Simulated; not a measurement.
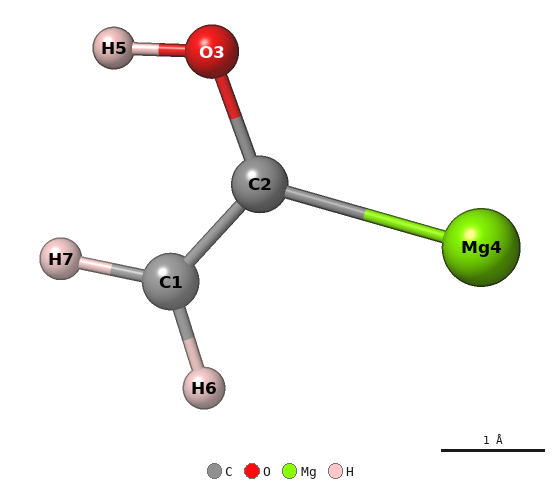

Orthographic view. Distant atoms are faded towards the background colour. Charge −1, singlet. The geometry was computed by an optimisation with PBE-D4/def2-SVPD. No frequency run is at hand to confirm it as a minimum.

Write a Z-matrix (Å, degrees) in the order of the atom numbers, with these reference atoms: 2 to 1; 3 to 2, 1; 4 to 2, 1, 3; 5 to 3, 2, 1; 6 to 1, 2, 3; 7 to 1, 6, 2.

```
C  
C    1   1.359
O    2   1.391   1   118.4
Mg   2   2.283   1   118.3   3  -179.9
H    3   0.987   2   109.2   1     0.0
H    1   1.102   2   121.0   3   180.0
H    1   1.117   6   116.4   2   180.0
```

The run behind this (7 atoms in its input) took 41 s (wall time) on 2 threads of Intel Xeon at 2.7 GHz. The host was shared with other jobs. The program was a development build.
